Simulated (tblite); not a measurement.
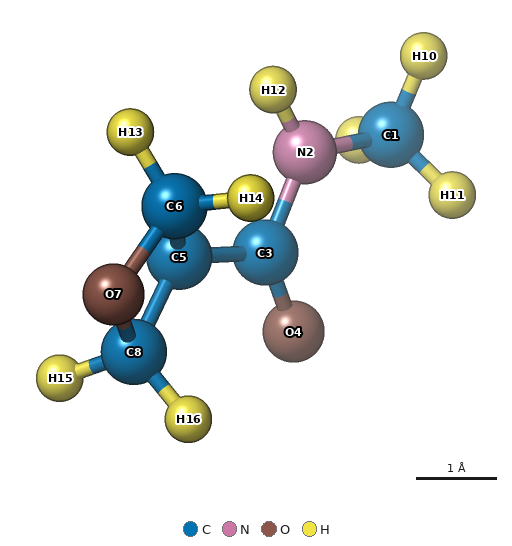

The input geometry (ball-and-stick view, seen at a tilt; atoms are numbered from 1 in the order of the input).

# Run report: C$_{5}$H$_{8}$NO$_{2}$, geometry relaxation (part 1 of 4)

- system: C$_{5}$H$_{8}$NO$_{2}$, multiplicity 2, SMILES CNC(=O)[C]1COC1
- method: GFN2-xTB geometry optimisation, gas phase (tblite 0.8.0)

It belongs to a series of runs on one base structure; here: H removed from sp3 C.

### The input
```
{"job": {"kind": "relax", "xc": "GFN2-xTB", "basis": "xTB"}, "charge": 0, "multiplicity": 2}
C      2.701900     0.350400     0.097700
N      1.280900     0.517000    -0.175700
C      0.448300    -0.567300    -0.132000
O      0.778500    -1.707700     0.087500
C     -0.941200    -0.235400    -0.432800
C     -1.716600     0.873100     0.067700
O     -2.877100     0.039000     0.017800
C     -2.062700    -1.114500    -0.263700
H      3.166600    -0.129800    -0.763700
H      3.128900     1.339200     0.263200
H      2.836500    -0.271200     0.983800
H      0.943800     1.420500    -0.441100
H     -1.798200     1.732300    -0.591800
H     -1.473700     1.197100     1.085200
H     -2.399800    -1.624600    -1.172300
H     -2.023900    -1.809200     0.589900
```

The first line tells a small driver script what to run in tblite; the rest is the geometry in Å.

Launched with:
```bash
OMP_NUM_THREADS=1 python <driver script> task.json out
```

### The program's output
```
step      E/eV     max force
  0    -700.41936    3.419
  1    -700.53135    1.922
  2    -700.57444    0.621
  3    -700.60001    0.499
  4    -700.62163    0.496
  5    -700.63474    0.353
  6    -700.64497    0.282
  7    -700.65437    0.305
  8    -700.66137    0.271
  9    -700.66620    0.201
 10    -700.67002    0.212
 11    -700.67434    0.268
 12    -700.67939    0.295
 13    -700.68490    0.262
 14    -700.69001    0.213
 15    -700.69406    0.214
 16    -700.69731    0.215
 17    -700.69997    0.159
 18    -700.70182    0.109
 19    -700.70316    0.121
 20    -700.70462    0.123
 21    -700.70658    0.139
 22    -700.70873    0.131
 23    -700.71030    0.105
 24    -700.71123    0.067
 25    -700.71209    0.089
 26    -700.71332    0.107
 27    -700.71482    0.118
 28    -700.71616    0.099
 29    -700.71714    0.084
 30    -700.71812    0.095
 31    -700.71965    0.112
 32    -700.72201    0.159
 33    -700.72487    0.161
 34    -700.72784    0.140
 35    -700.73119    0.159
 36    -700.73457    0.177
 37    -700.73758    0.266
 38    -700.73962    0.160
 39    -700.74151    0.077
 40    -700.74263    0.085
 41    -700.74341    0.067
 42    -700.74418    0.058
 43    -700.74462    0.058
 44    -700.74503    0.057
 45    -700.74553    0.060
 46    -700.74599    0.064
 47    -700.74642    0.056
 48    -700.74687    0.064
 49    -700.74761    0.076
 50    -700.74855    0.075
 51    -700.74930    0.070
 52    -700.74982    0.066
 53    -700.75034    0.079
 54    -700.75094    0.079
 55    -700.75158    0.066
 56    -700.75213    0.066
 57    -700.75263    0.088
 58    -700.75324    0.084
 59    -700.75421    0.101
 60    -700.75547    0.095
 61    -700.75652    0.087
 62    -700.75749    0.094
 63    -700.75863    0.094
 64    -700.75979    0.099
 65    -700.76112    0.078
 66    -700.76231    0.093
 67    -700.76357    0.114
 68    -700.76466    0.158
 69    -700.76612    0.132
 70    -700.76718    0.072
 71    -700.76825    0.071
 72    -700.76903    0.078
 73    -700.76977    0.094
 74    -700.77017    0.056
 75    -700.77050    0.050
 76    -700.77094    0.043
 77    -700.77145    0.063
 78    -700.77199    0.049
 79    -700.77245    0.060
 80    -700.77293    0.050
 81    -700.77336    0.056
 82    -700.77390    0.042
 83    -700.77426    0.040
 84    -700.77459    0.042
 85    -700.77486    0.049
 86    -700.77522    0.050
 87    -700.77569    0.062
 88    -700.77624    0.075
 89    -700.77677    0.061
 90    -700.77737    0.067
 91    -700.77783    0.041
 92    -700.77813    0.036
 93    -700.77832    0.030
 94    -700.77843    0.024
 95    -700.77853    0.023
 96    -700.77866    0.033
 97    -700.77883    0.032
 98    -700.77904    0.033
 99    -700.77928    0.035
100    -700.77958    0.039
101    -700.77997    0.050
102    -700.78044    0.057
103    -700.78081    0.044
104    -700.78099    0.031
105    -700.78107    0.028
106    -700.78114    0.023
107    -700.78123    0.032
108    -700.78133    0.035
109    -700.78141    0.038
110    -700.78149    0.029
111    -700.78160    0.026
112    -700.78175    0.027
113    -700.78188    0.025
114    -700.78196    0.014
115    -700.78199    0.015
116    -700.78201    0.017
117    -700.78203    0.011
118    -700.78207    0.012
119    -700.78209    0.014
120    -700.78213    0.017
121    -700.78217    0.015
122    -700.78221    0.015
123    -700.78225    0.011
124    -700.78227    0.007
```

### Trajectory as extended XYZ (Å, eV, eV/Å), 50 of the 125 frames kept, from step=0 to step=124
```
16
Properties=species:S:1:pos:R:3:forces:R:3 step=0 energy=-700.41936
C     2.7019    0.3504    0.0977   -0.4330   0.3740  -0.1520
N     1.2809    0.5170   -0.1757    0.5410  -0.6830   0.4660
C     0.4483   -0.5673   -0.1320   -0.8360   1.1300  -0.9100
O     0.7785   -1.7077    0.0875    0.7450  -0.8040   0.3090
C    -0.9412   -0.2354   -0.4328    3.3680  -0.4900   0.3260
C    -1.7166    0.8731    0.0677   -1.0490   0.6710  -0.1690
O    -2.8771    0.0390    0.0178   -0.5120  -0.0050   0.4690
C    -2.0627   -1.1145   -0.2637   -1.6340  -0.3440  -0.2420
H     3.1666   -0.1298   -0.7637    0.2150  -0.0410   0.0760
H     3.1289    1.3392    0.2632    0.1200  -0.1490   0.0030
H     2.8365   -0.2712    0.9838   -0.0220  -0.0090  -0.1120
H     0.9438    1.4205   -0.4411   -0.1260   0.0750  -0.0480
H    -1.7982    1.7323   -0.5918   -0.1970   0.4180  -0.0400
H    -1.4737    1.1971    1.0852   -0.0500   0.1270   0.0930
H    -2.3998   -1.6246   -1.1723   -0.1340  -0.2410   0.1530
H    -2.0239   -1.8092    0.5899    0.0020  -0.0290  -0.2220
16
Properties=species:S:1:pos:R:3:forces:R:3 step=3 energy=-700.60001
C     2.6962    0.3571    0.0942    0.1530   0.0370  -0.0210
N     1.2927    0.5125   -0.1625    0.0720  -0.1470   0.1390
C     0.4618   -0.5673   -0.1532   -0.1860   0.0390  -0.1240
O     0.8043   -1.7140    0.0931    0.4820  -0.1280  -0.0080
C    -0.9041   -0.2451   -0.4111    0.3010  -0.1160   0.2190
C    -1.7388    0.8789    0.0590   -0.0820   0.2550   0.0100
O    -2.8905    0.0400    0.0332   -0.1670   0.0680   0.0910
C    -2.0925   -1.1075   -0.2691   -0.1630  -0.1300  -0.0400
H     3.1763   -0.1303   -0.7585    0.1480   0.0030   0.0470
H     3.1349    1.3353    0.2636    0.1230   0.0060   0.0160
H     2.8357   -0.2702    0.9765    0.0070  -0.0120  -0.0590
H     0.9434    1.4118   -0.4398   -0.0490   0.0000  -0.0380
H    -1.8103    1.7522   -0.5956   -0.2050   0.0860   0.0320
H    -1.4794    1.2027    1.0836   -0.1590   0.0960  -0.1530
H    -2.4107   -1.6372   -1.1714   -0.1690  -0.0560   0.0830
H    -2.0265   -1.8100    0.5781   -0.1060  -0.0010  -0.1940
16
Properties=species:S:1:pos:R:3:forces:R:3 step=5 energy=-700.63474
C     2.7054    0.3601    0.0921    0.0720  -0.0050   0.0140
N     1.2987    0.5100   -0.1500   -0.0110  -0.0700  -0.0240
C     0.4757   -0.5787   -0.1646   -0.2540   0.0280   0.2430
O     0.8462   -1.7174    0.0922    0.2190   0.0250  -0.1960
C    -0.9020   -0.2528   -0.3843    0.1340  -0.0250  -0.0570
C    -1.7492    0.8872    0.0535    0.0320   0.0540   0.0350
O    -2.9029    0.0445    0.0444    0.0670   0.0220  -0.1330
C    -2.1067   -1.1027   -0.2727   -0.0220  -0.1090   0.0260
H     3.1914   -0.1302   -0.7530    0.1160   0.0010  -0.0530
H     3.1465    1.3348    0.2649    0.1050   0.0560   0.0200
H     2.8363   -0.2706    0.9689    0.0790  -0.0660   0.0650
H     0.9423    1.4022   -0.4402   -0.0190   0.0380  -0.0550
H    -1.8309    1.7688   -0.5968   -0.1320  -0.1330   0.0360
H    -1.4935    1.2130    1.0731   -0.1230   0.1670  -0.0140
H    -2.4290   -1.6476   -1.1679   -0.1100   0.1280   0.0660
H    -2.0358   -1.8118    0.5605   -0.1530  -0.1110   0.0250
16
Properties=species:S:1:pos:R:3:forces:R:3 step=8 energy=-700.66137
C     2.7188    0.3608    0.0923   -0.0400  -0.0170   0.0110
N     1.3030    0.5063   -0.1438    0.0770   0.1180  -0.0100
C     0.4758   -0.5853   -0.1454    0.2680  -0.0340   0.0260
O     0.8989   -1.7167    0.0674   -0.1670   0.0760  -0.1130
C    -0.8995   -0.2610   -0.3668   -0.0790  -0.0140   0.0580
C    -1.7524    0.8913    0.0517    0.0010  -0.1320   0.0060
O    -2.9052    0.0488    0.0378    0.0010  -0.0550  -0.0290
C    -2.1159   -1.1050   -0.2704    0.0450   0.0360   0.0590
H     3.2153   -0.1282   -0.7530   -0.0280   0.0570   0.0240
H     3.1660    1.3377    0.2681   -0.0290  -0.0780   0.0050
H     2.8475   -0.2771    0.9685    0.0750   0.0170  -0.0250
H     0.9416    1.3956   -0.4456    0.0510  -0.0120   0.0050
H    -1.8622    1.7671   -0.5974    0.0120  -0.0980  -0.1030
H    -1.5190    1.2424    1.0658   -0.0420   0.0910   0.0570
H    -2.4573   -1.6404   -1.1610   -0.0220   0.1040  -0.0640
H    -2.0630   -1.8273    0.5519   -0.1240  -0.0580   0.0940
16
Properties=species:S:1:pos:R:3:forces:R:3 step=10 energy=-700.67002
C     2.7219    0.3600    0.0934    0.0450   0.0090   0.0020
N     1.3086    0.5100   -0.1429    0.0310   0.0060   0.0610
C     0.4841   -0.5828   -0.1366   -0.0030   0.0750  -0.1980
O     0.9060   -1.7157    0.0509   -0.0570  -0.0810   0.0060
C    -0.8979   -0.2647   -0.3593    0.0490  -0.0130   0.1670
C    -1.7526    0.8866    0.0532   -0.0450   0.0250   0.0280
O    -2.9050    0.0466    0.0321   -0.0450  -0.0330   0.0990
C    -2.1160   -1.1076   -0.2654   -0.0100  -0.0430   0.0170
H     3.2212   -0.1238   -0.7526   -0.0360   0.0280   0.0000
H     3.1709    1.3344    0.2697   -0.0080  -0.0190   0.0240
H     2.8569   -0.2789    0.9681    0.0360   0.0150  -0.0310
H     0.9444    1.3953   -0.4479    0.0480   0.0490   0.0060
H    -1.8709    1.7561   -0.6039    0.0690  -0.0840  -0.1070
H    -1.5308    1.2585    1.0668   -0.0430  -0.0020  -0.0380
H    -2.4671   -1.6285   -1.1620    0.0540   0.0460  -0.0410
H    -2.0814   -1.8367    0.5564   -0.0850   0.0230   0.0040
16
Properties=species:S:1:pos:R:3:forces:R:3 step=13 energy=-700.68490
C     2.7333    0.3604    0.0953    0.0230   0.0260  -0.0120
N     1.3208    0.5183   -0.1316   -0.1010  -0.0970   0.0300
C     0.4988   -0.5775   -0.1496   -0.2590  -0.0410   0.0110
O     0.9102   -1.7188    0.0199    0.0870   0.0040  -0.0450
C    -0.8940   -0.2723   -0.3180   -0.0310   0.0080   0.0350
C    -1.7611    0.8806    0.0588   -0.0210   0.0740   0.0060
O    -2.9108    0.0380    0.0408   -0.0110   0.0390   0.1190
C    -2.1186   -1.1149   -0.2535   -0.0590   0.0080   0.0160
H     3.2275   -0.1130   -0.7547    0.0200  -0.0340  -0.0960
H     3.1808    1.3296    0.2777    0.0660   0.1240   0.0410
H     2.8793   -0.2810    0.9633   -0.0080  -0.0460   0.0230
H     0.9594    1.4008   -0.4499    0.0690   0.0250   0.0250
H    -1.8739    1.7238   -0.6343    0.0910  -0.0560  -0.0580
H    -1.5593    1.2872    1.0626   -0.0390   0.0000  -0.0450
H    -2.4725   -1.6020   -1.1705    0.1760  -0.0340   0.0260
H    -2.1275   -1.8504    0.5635   -0.0030  -0.0010  -0.0770
16
Properties=species:S:1:pos:R:3:forces:R:3 step=15 energy=-700.69406
C     2.7420    0.3624    0.0956   -0.0580  -0.0030  -0.0170
N     1.3225    0.5185   -0.1213   -0.0290  -0.0090  -0.0090
C     0.4951   -0.5782   -0.1590    0.0130  -0.0800   0.1980
O     0.9170   -1.7201   -0.0038    0.0170   0.0650  -0.1040
C    -0.8970   -0.2768   -0.2860   -0.1070  -0.0020  -0.0610
C    -1.7686    0.8805    0.0627    0.0070  -0.0190  -0.0170
O    -2.9164    0.0349    0.0567   -0.0230   0.0520   0.0230
C    -2.1243   -1.1174   -0.2439   -0.0510   0.0800   0.0440
H     3.2320   -0.1074   -0.7622   -0.0140   0.0200  -0.0230
H     3.1910    1.3340    0.2858   -0.0160   0.0010  -0.0070
H     2.8936   -0.2851    0.9605   -0.0210  -0.0160  -0.0340
H     0.9752    1.4055   -0.4486    0.0410  -0.0470   0.0460
H    -1.8682    1.6986   -0.6603    0.0560  -0.0030  -0.0310
H    -1.5810    1.3064    1.0567   -0.0050   0.0780   0.0160
H    -2.4621   -1.5875   -1.1753    0.1550  -0.0500   0.0190
H    -2.1584   -1.8595    0.5625    0.0350  -0.0670  -0.0430
16
Properties=species:S:1:pos:R:3:forces:R:3 step=18 energy=-700.70182
C     2.7440    0.3631    0.0940   -0.0230  -0.0270  -0.0080
N     1.3216    0.5164   -0.1120    0.0180   0.0230   0.0460
C     0.4899   -0.5802   -0.1485    0.0680   0.0200   0.0060
O     0.9245   -1.7205   -0.0336   -0.0210  -0.0380  -0.0090
C    -0.9046   -0.2806   -0.2638    0.0470   0.0110   0.0710
C    -1.7743    0.8813    0.0657    0.0010   0.0170   0.0020
O    -2.9242    0.0377    0.0710    0.0000   0.0000  -0.0600
C    -2.1339   -1.1147   -0.2313    0.0370  -0.0160   0.0050
H     3.2325   -0.0994   -0.7704   -0.0410   0.0380   0.0080
H     3.1953    1.3354    0.2911   -0.0780  -0.0700  -0.0310
H     2.9030   -0.2902    0.9535   -0.0180  -0.0160  -0.0450
H     0.9905    1.4065   -0.4424   -0.0670  -0.0050   0.0330
H    -1.8565    1.6764   -0.6851    0.0040   0.0330   0.0080
H    -1.5992    1.3318    1.0517    0.0170   0.0730  -0.0300
H    -2.4359   -1.5800   -1.1770    0.0270  -0.0160   0.0010
H    -2.1803   -1.8743    0.5574    0.0280  -0.0260   0.0030
16
Properties=species:S:1:pos:R:3:forces:R:3 step=20 energy=-700.70462
C     2.7418    0.3612    0.0926    0.0060  -0.0110  -0.0030
N     1.3219    0.5172   -0.1057   -0.0470  -0.0170   0.0540
C     0.4927   -0.5802   -0.1422   -0.0770   0.0120  -0.0760
O     0.9250   -1.7227   -0.0447    0.0160  -0.0280   0.0290
C    -0.9040   -0.2808   -0.2525    0.0620   0.0140   0.1050
C    -1.7756    0.8828    0.0665    0.0140   0.0380  -0.0070
O    -2.9264    0.0392    0.0705    0.0530  -0.0250  -0.0510
C    -2.1343   -1.1142   -0.2265    0.0750  -0.0390  -0.0180
H     3.2292   -0.0939   -0.7732   -0.0160  -0.0130  -0.0620
H     3.1902    1.3309    0.2902   -0.0100   0.0320   0.0050
H     2.9041   -0.2936    0.9477   -0.0040  -0.0610   0.0080
H     0.9902    1.4060   -0.4372   -0.0790   0.0140   0.0300
H    -1.8515    1.6720   -0.6924   -0.0060   0.0170   0.0150
H    -1.6034    1.3463    1.0481   -0.0040   0.0350  -0.0450
H    -2.4233   -1.5795   -1.1771    0.0020   0.0060   0.0090
H    -2.1841   -1.8816    0.5557    0.0140   0.0260   0.0070
16
Properties=species:S:1:pos:R:3:forces:R:3 step=23 energy=-700.71030
C     2.7373    0.3558    0.0890    0.0110   0.0300  -0.0030
N     1.3161    0.5181   -0.0835   -0.0210  -0.0180   0.0020
C     0.4926   -0.5827   -0.1378   -0.0270  -0.0370   0.0070
O     0.9264   -1.7280   -0.0676    0.0250   0.0380   0.0120
C    -0.8993   -0.2800   -0.2108   -0.0220  -0.0160  -0.0290
C    -1.7763    0.8891    0.0669    0.0300  -0.0150  -0.0230
O    -2.9238    0.0384    0.0642    0.0360  -0.0040  -0.0060
C    -2.1247   -1.1164   -0.2171    0.0070   0.0130  -0.0060
H     3.2175   -0.0830   -0.7896   -0.0410  -0.0290  -0.0540
H     3.1789    1.3260    0.2906    0.0710   0.0590   0.0490
H     2.9072   -0.3106    0.9342    0.0180  -0.0400  -0.0180
H     0.9796    1.4051   -0.4191   -0.0380  -0.0280   0.0500
H    -1.8397    1.6627   -0.7100   -0.0080  -0.0180  -0.0160
H    -1.6155    1.3848    1.0340   -0.0530  -0.0230  -0.0010
H    -2.3918   -1.5765   -1.1772    0.0130   0.0230   0.0020
H    -2.1922   -1.8939    0.5538    0.0000   0.0660   0.0340
```

The GFN2-xTB geometry optimisation behind this (16 atoms in its input) needed 0.59 s on one thread of Arm Neoverse V2, with a peak memory of 0.18 GiB. The host was shared with other jobs.
